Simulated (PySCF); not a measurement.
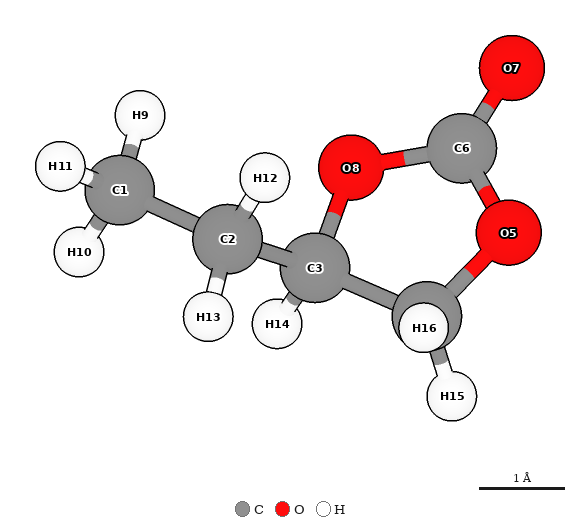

C5H8O3, before the relaxation. The picture is a ball-and-stick view, seen at a tilt.

The start comes from GFN2-xTB.

These are results of PBE0-D3(BJ)/def2-SVP geometry optimisation, gas phase in PySCF 2.14.0, density-fitted response routines, not measurements.

```xyz
16

C     2.1272    0.5572   -0.1198
C     0.8821   -0.0937   -0.7093
C    -0.1449   -0.4128    0.3773
C    -1.4383   -1.0573   -0.1689
O    -2.4386   -0.0908    0.0782
C    -1.9255    0.9550    0.7522
O    -2.5513    1.8994    1.1002
O    -0.6168    0.7842    0.9820
H     1.8529    1.4570    0.4238
H     2.6260   -0.1225    0.5672
H     2.8233    0.8227   -0.9108
H     0.4236    0.5804   -1.4360
H     1.1447   -1.0246   -1.2159
H     0.3181   -1.0189    1.1638
H    -1.7033   -1.9832    0.3498
H    -1.3870   -1.2431   -1.2452
```

Predict the outcome.

Over 12 geometry steps the energy falls by 0.045 eV. The atom that moves furthest after the best rigid fit is O5 (0.27 Å). By element the largest moves are O 0.27 Å, H 0.21 Å, C 0.11 Å. Among the contacts that change: C1–H10 1.087 → 1.102 Å, C3–C4 1.545 → 1.532 Å, C2–C3 1.529 → 1.518 Å, C6–O8 1.340 → 1.349 Å. Bond angles that change, for instance: H12–C2–H13 108.6° → 106.3°. The run took roughly 5 core-minutes on a shared host.

The structure at the end:

```xyz
16

C     2.0733    0.6212   -0.1159
C     0.8551   -0.0883   -0.6800
C    -0.1358   -0.5174    0.3864
C    -1.4501   -1.0724   -0.1704
O    -2.3147    0.0448   -0.1242
C    -1.8210    0.9753    0.7186
O    -2.3858    1.9645    1.0476
O    -0.5897    0.6108    1.1306
H     1.7758    1.5220    0.4397
H     2.6300   -0.0304    0.5761
H     2.7620    0.9245   -0.9175
H     0.3274    0.5613   -1.4003
H     1.1542   -0.9915   -1.2395
H     0.3398   -1.2098    1.0977
H    -1.8657   -1.8840    0.4486
H    -1.3624   -1.4215   -1.2087
```

The end point in the same view:

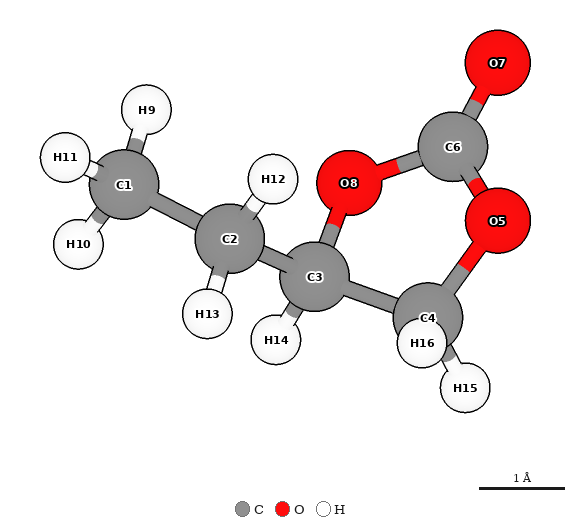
